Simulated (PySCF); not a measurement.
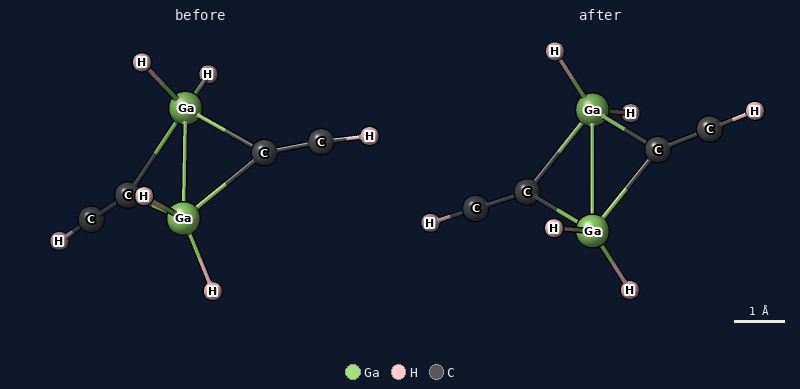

The structure of C4H6Ga2 before (left) and after (right) a relaxation, at one scale.

The picture is a ball-and-stick view, seen from a free direction.

The start comes from GFN2-xTB. Its atoms were then displaced at random by about 0.03 Å.

Theory: PBE0-D3(BJ)/def2-SVP geometry optimisation, gas phase (PySCF 2.14.0, density-fitted response routines). 

Question: What changed between the two?

Answer: The largest move after the best rigid fit is that of an H atom, 0.94 Å. By element the largest moves are H 0.94 Å, C 0.53 Å, Ga 0.36 Å. Near-neighbour distances that change, for instance: Ga–Ga 2.630 → 2.851 Å, C–H 1.002 → 1.078 Å, Ga–H 1.631 → 1.559 Å, C–C 1.173 → 1.227 Å. Bond angles that change, for instance: H–Ga–Ga 145.8° → 114.6°, Ga–Ga–H 137.2° → 115.1°, H–Ga–Ga 97.5° → 114.3°. Among other motions, torsion angles change about C–Ga by about 25°, C–Ga by about 25°. After 12 geometry steps the energy has fallen by 0.694 eV.

Timing: the PBE0-D3(BJ)/def2-SVP geometry optimisation behind this (12 atoms in its input) took 3.4 min of wall time on one thread of Arm Neoverse V1, with a peak memory of 0.61 GiB. The host was shared with other jobs, which can slow a run.
